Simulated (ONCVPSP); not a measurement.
**Pseudopotential generation for Au: ONCV, LDA (Perdew-Zunger)**

Aim: build the potential from the settings below, then test how well it stands in for the atom: other configurations, scattering, ghost states and the plane-wave cutoff that it needs.

Program: ONCVPSP 4.0.1. Reference atom: LDA (Perdew-Zunger), fully relativistic, spherical and spin-unpolarised. All values are calculated.

### 1 Settings

The settings as typed:

```
element                 : gold (Au, Z = 79)
type                    : optimised norm-conserving Vanderbilt (ONCV)
frozen core             : [Kr] 4d10
valence charge          : 33
reference configuration : 4f14 5s2 5p6 5d10 6s1
partial waves           : 5s+6s: rc 1.30 bohr, ncon 3, nbas 7, qcut 9.2 1/bohr, 2 projectors; 5p: rc 1.80 bohr, ncon 4, nbas 8, qcut 8.6 1/bohr, 2 projectors, debl 0.5 Ha; 5d: rc 1.30 bohr, ncon 3, nbas 6, qcut 7.3 1/bohr, 2 projectors, debl 1 Ha; 4f: rc 0.50 bohr, ncon 4, nbas 9, qcut 28.4 1/bohr, local
local potential         : the f channel
core correction         : Teter function, fcfact 5.25, rcfact 1.35
```

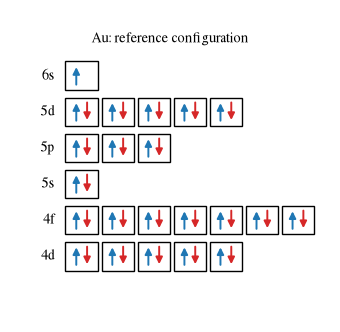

The outer shells as boxes. The arrows follow Hund's rule for the drawing; the calculation itself is spin-unpolarised.

The nodes and maxima of the atom's own shells, from an earlier all-electron run, set the scale for the radii.

All-electron outer shells of the reference configuration (LDA (Perdew-Zunger), scalar-relativistic, ld1.x):

```tsv
shell	level (eV)	outermost node (bohr)	outermost maximum (bohr)
4d	-325.88	0.20	0.41
5s	-108.78	0.48	0.84
4f	-81.59	–	0.37
5p	-60.06	0.52	0.96
5d	-7.12	0.56	1.21
6s	-6.09	1.11	2.32
6p	-0.89	1.32	3.51
```

### 2 The generation run

Au.dat reads:

```
# ATOM AND REFERENCE CONFIGURATION
# atsym  z   nc   nv     iexc    psfile
  Au 79.00    9    5        3      upf
#
#   n    l    f
    1    0    2.00
    2    0    2.00
    2    1    6.00
    3    0    2.00
    3    1    6.00
    3    2   10.00
    4    0    2.00
    4    1    6.00
    4    2   10.00
    4    3   14.00
    5    0    2.00
    5    1    6.00
    5    2   10.00
    6    0    1.00
#
# PSEUDOPOTENTIAL AND OPTIMIZATION
# lmax
    3
#
#   l,   rc,      ep,       ncon, nbas, qcut
    0    1.30    0.00    3    7    9.20
    1    1.80    0.00    4    8    8.60
    2    1.30    0.00    3    6    7.30
    3    0.50    0.00    4    9   28.40
#
# LOCAL POTENTIAL
# lloc, lpopt,  rc(5),   dvloc0
    3    5    0.50    0.00
#
# VANDERBILT-KLEINMAN-BYLANDER PROJECTORs
# l, nproj, debl
    0    2    0.90
    1    2    0.50
    2    2    1.00
    3    0    1.80
#
# MODEL CORE CHARGE
# icmod, fcfact, rcfact
    3    5.25    1.35
#
# LOG DERIVATIVE ANALYSIS
# epsh1, epsh2, depsh
   -5.00    5.00    0.04
#
# OUTPUT GRID
# rlmax, drl
    6.00    0.01
#
# TEST CONFIGURATIONS
# ncnf
    4
# nvcnf
#   n    l    f
    5
    4    3   14.00
    5    0    2.00
    5    1    6.00
    5    2   10.00
    6    0    0.00
#
    5
    4    3   14.00
    5    0    2.00
    5    1    6.00
    5    2    9.00
    6    0    0.00
#
    5
    4    3   14.00
    5    0    2.00
    5    1    6.00
    5    2    8.00
    6    0    0.00
#
    5
    4    3   14.00
    5    0    2.00
    5    1    6.00
    5    2    7.00
    6    0    0.00
#
```

Launch:

```bash
$ oncvpspr.x < Au.dat > Au.out
```

What the program wrote to Au.out (without the consistency checks and plot data):

```text
ONCVPSP  (Optimized Norm-Conservinng Vanderbilt PSeudopotential)
relativistic version 4.0.1

#   n    l    f        energy (Ha)
    1    0    2.00    -2.9616959D+03
    2    0    2.00    -5.2219031D+02
    2    1    6.00    -4.3344441D+02    -5.0084061D+02
    3    0    2.00    -1.2322526D+02
    3    1    6.00    -9.8748288D+01    -1.1361744D+02
    3    2   10.00    -7.9565893D+01    -8.2763679D+01
    4    0    2.00    -2.6720725D+01
    4    1    6.00    -1.9051131D+01    -2.2626185D+01
    4    2   10.00    -1.1678862D+01    -1.2344572D+01
    4    3   14.00    -2.9279010D+00    -3.0681163D+00
    5    0    2.00    -3.9878766D+00
    5    1    6.00    -2.0422331D+00    -2.6551763D+00
    5    2   10.00    -2.4060234D-01    -2.9710733D-01
    6    0    1.00    -2.2440734D-01

Reference configufation results
  iterations    25
  all-electron total energy (Ha)   -1.90375449D+04

Begin loop to  construct optimized pseudo wave functions
and semi-local pseudopoentials for all angular momenta

Calculating optimized projector #   1

 for l=   0

    Fraction of norm inside rc  0.888122
    Optimizing pswf for qcut=   9.21 a_B^-1,  ecut=  42.41 Ha
    Residual kinetic energy error=  7.74D-06 Ha

    Energy error per electron        Cutoff
         Ha          eV             Ha
         0.01000     0.27211       26.54
         0.00100     0.02721       32.67
         0.00010     0.00272       37.14
         0.00001     0.00027       43.02

Calculating optimized projector #   2

 for l=   0

    Fraction of norm inside rc  0.040197
    Optimizing pswf for qcut=   9.21 a_B^-1,  ecut=  42.41 Ha
    Residual kinetic energy error=  2.91D-06 Ha

    Energy error per electron        Cutoff
         Ha          eV             Ha
         0.01000     0.27211       21.55
         0.00100     0.02721       29.38
         0.00010     0.00272       35.38
         0.00001     0.00027       39.89

WARNING wellstate: negative energy specified for n= 6 l=  1
WARNING scattering state with energy  0.25000000
WARNING will be used for the first projector

   Wellstate for l =  1  n =  6 kap= -2
     eigenvalue =   0.2500
     asymptotic potential =   0.7500
     half-point radius =  3.5137

Calculating optimized projector #   1

 for l=   1

    Fraction of norm inside rc  0.950458
    Optimizing pswf for qcut=   8.60 a_B^-1,  ecut=  36.96 Ha
    Residual kinetic energy error=  2.92D-08 Ha

    Energy error per electron        Cutoff
         Ha          eV             Ha
         0.01000     0.27211       11.46
         0.00100     0.02721       14.22
         0.00010     0.00272       19.55
         0.00001     0.00027       27.80

Calculating optimized projector #   2

 for l=   1

    Fraction of norm inside rc  0.095178
    Optimizing pswf for qcut=   8.60 a_B^-1,  ecut=  36.96 Ha
    Residual kinetic energy error=  1.39D-07 Ha

    Energy error per electron        Cutoff
         Ha          eV             Ha
         0.01000     0.27211        9.53
         0.00100     0.02721       12.69
         0.00010     0.00272       23.82
         0.00001     0.00027       29.62

   Wellstate for l =  1  n =  6 kap=  1
     eigenvalue =  -2.1552

Calculating optimized projector #   1

 for l=   1

    Fraction of norm inside rc  0.975886
    Optimizing pswf for qcut=   8.60 a_B^-1,  ecut=  36.96 Ha
    Residual kinetic energy error=  9.05D-09 Ha

    Energy error per electron        Cutoff
         Ha          eV             Ha
         0.01000     0.27211       15.03
         0.00100     0.02721       19.04
         0.00010     0.00272       22.74
         0.00001     0.00027       25.91

Calculating optimized projector #   2

 for l=   1

    Fraction of norm inside rc  0.125888
    Optimizing pswf for qcut=   8.60 a_B^-1,  ecut=  36.96 Ha
    Residual kinetic energy error=  1.32D-07 Ha

    Energy error per electron        Cutoff
         Ha          eV             Ha
         0.01000     0.27211       11.86
         0.00100     0.02721       15.60
         0.00010     0.00272       18.59
         0.00001     0.00027       26.02

   Wellstate for l =  2  n =  6 kap= -3
     eigenvalue =   0.7594
     asymptotic potential =   1.2594
     half-point radius =  4.0388

Calculating optimized projector #   1

 for l=   2

    Fraction of norm inside rc  0.360303
    Optimizing pswf for qcut=   7.31 a_B^-1,  ecut=  26.72 Ha
    Residual kinetic energy error=  3.11D-05 Ha

    Energy error per electron        Cutoff
         Ha          eV             Ha
         0.01000     0.27211       15.26
         0.00100     0.02721       19.54
         0.00010     0.00272       23.20
         0.00001     0.00027       72.93

Calculating optimized projector #   2

 for l=   2

    Fraction of norm inside rc  0.097655
    Optimizing pswf for qcut=   7.31 a_B^-1,  ecut=  26.72 Ha
    Residual kinetic energy error=  1.20D-05 Ha

    Energy error per electron        Cutoff
         Ha          eV             Ha
         0.01000     0.27211       13.81
         0.00100     0.02721       18.50
         0.00010     0.00272       22.16
         0.00001     0.00027       34.18

   Wellstate for l =  2  n =  6 kap=  2
     eigenvalue =   0.7029

Calculating optimized projector #   1

 for l=   2

    Fraction of norm inside rc  0.401927
    Optimizing pswf for qcut=   7.31 a_B^-1,  ecut=  26.72 Ha
    Residual kinetic energy error=  2.90D-05 Ha

[... 222 lines left out ...]

       2                      -21.111871    108.27  WARNING - GHOST(-)
   3   2       -0.297044       -0.281914    108.27

 Testing for highly-localized positive-energy ghosts
       l    <radius>/rc     E Basis Diag.   E Cutoff

Test configuration 0

   n   l kap    f        eae           eps        diff
   1   0  -1  2.0000-2961.69592084
   2   0  -1  2.0000 -522.19031481
   2   1  -2  4.0000 -433.44440873
   2   1   1  2.0000 -500.84061348
   3   0  -1  2.0000 -123.22525663
   3   1  -2  4.0000  -98.74828810
   3   1   1  2.0000 -113.61743745
   3   2  -3  6.0000  -79.56589267
   3   2   2  4.0000  -82.76367887
   4   0  -1  2.0000  -26.72072495
   4   1  -2  4.0000  -19.05113134
   4   1   1  2.0000  -22.62618508
   4   2  -3  6.0000  -11.67886242
   4   2   2  4.0000  -12.34457218
   4   3  -4  8.0000   -2.92790103   -2.98601474   -5.81E-02
   4   3   3  6.0000   -3.06811630   -2.98601476    8.21E-02
   5   0  -1  2.0000   -3.98787662   -3.98784263    3.40E-05
   5   1  -2  4.0000   -2.04223307   -2.04223230    7.67E-07
   5   1   1  2.0000   -2.65517629   -2.65517279    3.50E-06
   5   2  -3  6.0000   -0.24060234   -0.24059137    1.10E-05
   5   2   2  4.0000   -0.29710733   -0.29704411    6.32E-05
   6   0  -1  1.0000   -0.22440734   -0.22439451    1.28E-05

    Total energies and differences
      AE_ref= -1.90375449E+04  AE_tst= -1.90375449E+04  dif=  0.00E+00
      PS_ref= -5.80312119E+02  PS_tst= -5.80312119E+02  dif= -1.05E-11
      PSP excitation error=  1.05E-11

Test configuration 1

   n   l kap    f        eae           eps        diff
   1   0  -1  2.0000-2962.01104809
   2   0  -1  2.0000 -522.50203761
   2   1  -2  4.0000 -433.75615049
   2   1   1  2.0000 -501.15261867
   3   0  -1  2.0000 -123.53763536
   3   1  -2  4.0000  -99.06068052
   3   1   1  2.0000 -113.92978617
   3   2  -3  6.0000  -79.87798761
   3   2   2  4.0000  -83.07574116
   4   0  -1  2.0000  -27.03354544
   4   1  -2  4.0000  -19.36396480
   4   1   1  2.0000  -22.93899426
   4   2  -3  6.0000  -11.99162479
   4   2   2  4.0000  -12.65732966
   4   3  -4  8.0000   -3.24077335   -3.30160152   -6.08E-02
   4   3   3  6.0000   -3.38097624   -3.30160154    7.94E-02
   5   0  -1  2.0000   -4.30224072   -4.30259890   -3.58E-04
   5   1  -2  4.0000   -2.35844300   -2.35855445   -1.11E-04
   5   1   1  2.0000   -2.97037736   -2.97070510   -3.28E-04
   5   2  -3  6.0000   -0.55191299   -0.55187028    4.27E-05
   5   2   2  4.0000   -0.60996131   -0.60987506    8.62E-05
   6   0  -1  0.0000   -0.50021749   -0.50021749    0.00E+00

    Total energies and differences
      AE_ref= -1.90375449E+04  AE_tst= -1.90371851E+04  dif=  3.60E-01
      PS_ref= -5.80312119E+02  PS_tst= -5.79952326E+02  dif=  3.60E-01
      PSP excitation error= -3.22E-06

Test configuration 2

   n   l kap    f        eae           eps        diff
   1   0  -1  2.0000-2962.49793536
   2   0  -1  2.0000 -522.99034312
   2   1  -2  4.0000 -434.24443460
   2   1   1  2.0000 -501.64081191
   3   0  -1  2.0000 -124.02481593
   3   1  -2  4.0000  -99.54783311
   3   1   1  2.0000 -114.41702306
   3   2  -3  6.0000  -80.36540510
   3   2   2  4.0000  -83.56320110
   4   0  -1  2.0000  -27.52014747
   4   1  -2  4.0000  -19.85050509
   4   1   1  2.0000  -23.42559771
   4   2  -3  6.0000  -12.47814906
   4   2   2  4.0000  -13.14388051
   4   3  -4  8.0000   -3.72686907   -3.78503901   -5.82E-02
   4   3   3  6.0000   -3.86711700   -3.78503903    8.21E-02
   5   0  -1  2.0000   -4.78323523   -4.78314887    8.64E-05
   5   1  -2  4.0000   -2.83158982   -2.83165247   -6.26E-05
   5   1   1  2.0000   -3.44822839   -3.44829435   -6.60E-05
   5   2  -3  5.4000   -0.99020558   -0.99013839    6.72E-05
   5   2   2  3.6000   -1.05336149   -1.05323650    1.25E-04
   6   0  -1  0.0000   -0.85140439   -0.85140439    0.00E+00

    Total energies and differences
      AE_ref= -1.90375449E+04  AE_tst= -1.90363942E+04  dif=  1.15E+00
      PS_ref= -5.80312119E+02  PS_tst= -5.79161489E+02  dif=  1.15E+00
      PSP excitation error=  6.90E-05

Test configuration 3

   n   l kap    f        eae           eps        diff
   1   0  -1  2.0000-2963.04755477
   2   0  -1  2.0000 -523.54187286
   2   1  -2  4.0000 -434.79596368
   2   1   1  2.0000 -502.19226067
   3   0  -1  2.0000 -124.57376040
   3   1  -2  4.0000 -100.09671311
   3   1   1  2.0000 -114.96611310
   3   2  -3  6.0000  -80.91481617
   3   2   2  4.0000  -84.11270777
   4   0  -1  2.0000  -28.06748993
   4   1  -2  4.0000  -20.39763896
   4   1   1  2.0000  -23.97293612
   4   2  -3  6.0000  -13.02518156
   4   2   2  4.0000  -13.69099374
   4   3  -4  8.0000   -4.27302254   -4.32680837   -5.38E-02
   4   3   3  6.0000   -4.41336510   -4.32680839    8.66E-02
   5   0  -1  2.0000   -5.31974912   -5.31903045    7.19E-04
   5   1  -2  4.0000   -3.35652088   -3.35664484   -1.24E-04
   5   1   1  2.0000   -3.98001497   -3.97983332    1.82E-04
   5   2  -3  4.8000   -1.47562402   -1.47547833    1.46E-04
   5   2   2  3.2000   -1.54408753   -1.54386489    2.23E-04
   6   0  -1  0.0000   -1.23756703   -1.23756703    0.00E+00

    Total energies and differences
      AE_ref= -1.90375449E+04  AE_tst= -1.90351385E+04  dif=  2.41E+00
      PS_ref= -5.80312119E+02  PS_tst= -5.77905925E+02  dif=  2.41E+00
      PSP excitation error=  1.96E-04

Test configuration 4

   n   l kap    f        eae           eps        diff
   1   0  -1  2.0000-2963.65117516
   2   0  -1  2.0000 -524.14778597
   2   1  -2  4.0000 -435.40190847
   2   1   1  2.0000 -502.79815698
   3   0  -1  2.0000 -125.17536288
   3   1  -2  4.0000 -100.69820816
   3   1   1  2.0000 -115.56796856
   3   2  -3  6.0000  -81.51714416
   3   2   2  4.0000  -84.71519376
   4   0  -1  2.0000  -28.66624019
   4   1  -2  4.0000  -20.99599684
   4   1   1  2.0000  -24.57167474
   4   2  -3  6.0000  -13.62332705
   4   2   2  4.0000  -14.28928713
   4   3  -4  8.0000   -4.86977466   -4.91733659   -4.76E-02
   4   3   3  6.0000   -5.01026876   -4.91733659    9.29E-02
   5   0  -1  2.0000   -5.90177699   -5.90021339    1.56E-03
   5   1  -2  4.0000   -3.92349534   -3.92380241   -3.07E-04
   5   1   1  2.0000   -4.55582527   -4.55542331    4.02E-04
   5   2  -3  4.2000   -2.00007796   -1.99974371    3.34E-04
   5   2   2  2.8000   -2.07400796   -2.07357330    4.35E-04
   6   0  -1  0.0000   -1.65304094   -1.65304094    0.00E+00

    Total energies and differences
      AE_ref= -1.90375449E+04  AE_tst= -1.90333752E+04  dif=  4.17E+00
      PS_ref= -5.80312119E+02  PS_tst= -5.76142869E+02  dif=  4.17E+00
      PSP excitation error=  4.59E-04
```

It took 8.6 s on 1 thread, shared host.

The projector energies used in the p channel were -2.042, 0.250 Ha (j = l + 1/2); the program set a typed value aside.

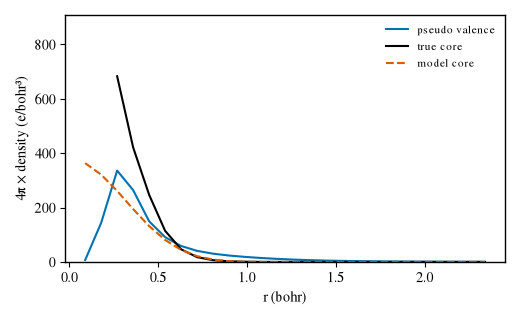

Valence density, true core and model core. The true core is left out near the nucleus, where the program caps it.

### 3 The configuration tests of the same run

Excitation and ionisation energies from 4f14 5s2 5p6 5d10 6s1, with the error of the potential.

| valence configuration | charge | ΔE all-electron (eV) | error AE − PS (meV) |
| --- | --- | --- | --- |
| 4f14 5s2 5p6 5d10 6s0 | +1 | 9.790 | -0.1 |
| 4f14 5s2 5p6 5d9 6s0 | +2 | 31.312 | +1.9 |
| 4f14 5s2 5p6 5d8 6s0 | +3 | 65.481 | +5.3 |
| 4f14 5s2 5p6 5d7 6s0 | +4 | 113.464 | +12 |

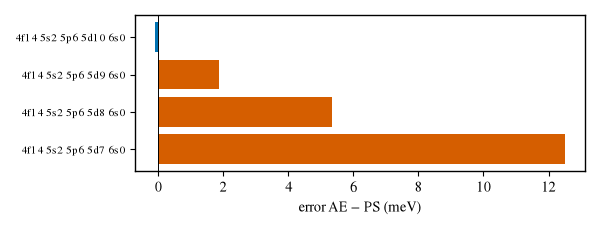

Error of the potential in each test configuration.

### 4 Logarithmic derivatives

Taken from the files of the generation run. The phase is arctan(r·R′/R) of the radial function R, unwrapped, with energies in Ha. A pole is an energy at which the radial function vanishes at the test radius. The pseudo phase is shifted by a multiple of π to meet the all-electron one at the reference energy. Levels narrower than the energy grid can be missing from the poles. The last column is the largest difference on the grid between −0.5 and +0.5 Ha.

```tsv
channel	radius (bohr)	reference (Ha)	poles AE	poles PS	window around the reference with phases within 0.05 rad (Ha)	largest difference near zero (rad)
s	1.32	-0.22	-2.62	-2.62	the whole range	0.000
p3/2	1.83	-2.04	-1.71	-1.71	the whole range	0.000
p1/2	1.83	-2.66	-2.45	-2.45, 4.88	the whole range	0.000
d5/2	1.32	-0.24	3.72	3.71	the whole range	0.000
d3/2	1.32	-0.30	3.42	3.41	the whole range	0.000
f7/2	0.51	-2.93	none	none	the whole range	0.004
f5/2	0.51	-3.07	none	none	the whole range	0.011
```

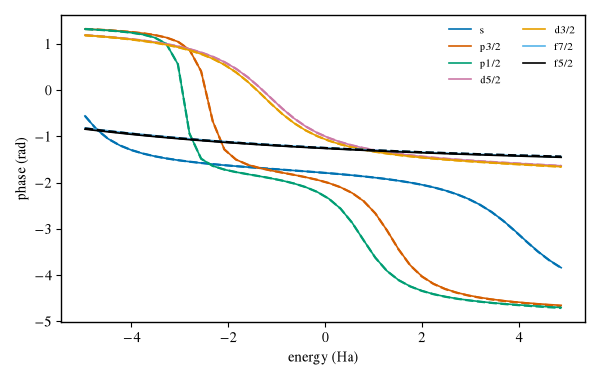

Phases by channel: all-electron solid, pseudo dashed.

### 5 Convergence and ghost test

From the same output: the cutoffs (Ha) at which the residual kinetic energy of the hardest occupied pseudo-wave falls to 1 and 0.1 mHa per electron are 430 Ha and 1330 Ha.

The program's own ghost test: GHOST(-) flagged for s at -2973.7 eV, s at -388.1 eV, p3/2 at -1516.0 eV, d5/2 at -602.3 eV, p1/2 at -1362.3 eV; GHOST(+) flagged for p3/2 at 186.4 eV.

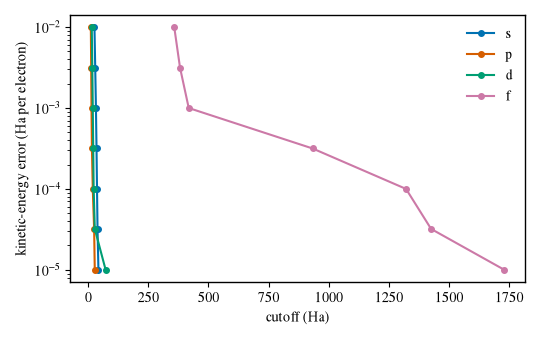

Convergence profile of the first projector's wave in each channel.

### 6 Outcome

| quantity | value |
| --- | --- |
| cutoffs for 1 and 0.1 mHa per electron, occupied waves | 430 Ha and 1330 Ha |
| bound ghosts | s at -2973.66 eV, s at -388.10 eV, p3/2 at -1516.02 eV, d5/2 at -602.31 eV and 2 more |
| GHOST(+) flags | p3/2 at 186 eV |
| largest miss of a reference level | 2234 meV (4f) |
| largest test error (AE − PS) | +12 meV, for 4f14 5s2 5p6 5d7 6s0 |
| largest phase difference near zero energy, channels read | 0.011 rad |
| rms error of d²Exc/dn², without and with the model core | 8.05 and 4.04 mHa |
| projector energies reset by the program | p: -2.042, 0.250 Ha |

**Reading.** It has a bound ghost (s, p3/2, d5/2, p1/2, d3/2), a state that the atom doesn't have, and that rules the file out. Already in the reference configuration the 4f level is off by 2234 meV: its channel is the local one, which carries no spin-orbit splitting. By total energies transferability is good: the largest error is 12 meV on 113.5 eV, for 4f14 5s2 5p6 5d7 6s0. Atomic tests can pass in spite of a ghost, since they solve only for the levels asked. By its cutoff, 430 Ha for the looser tolerance, it is very hard. The tighter tolerance needs 1330 Ha, and converged work needs a cutoff nearer that. At the looser tolerance the 4f wave is the slowest; 5s needs 33 Ha. Near zero energy the phases of the channels with partial waves agree within 0.011 rad. The program also flags highly localised states, GHOST(+) (p3/2).
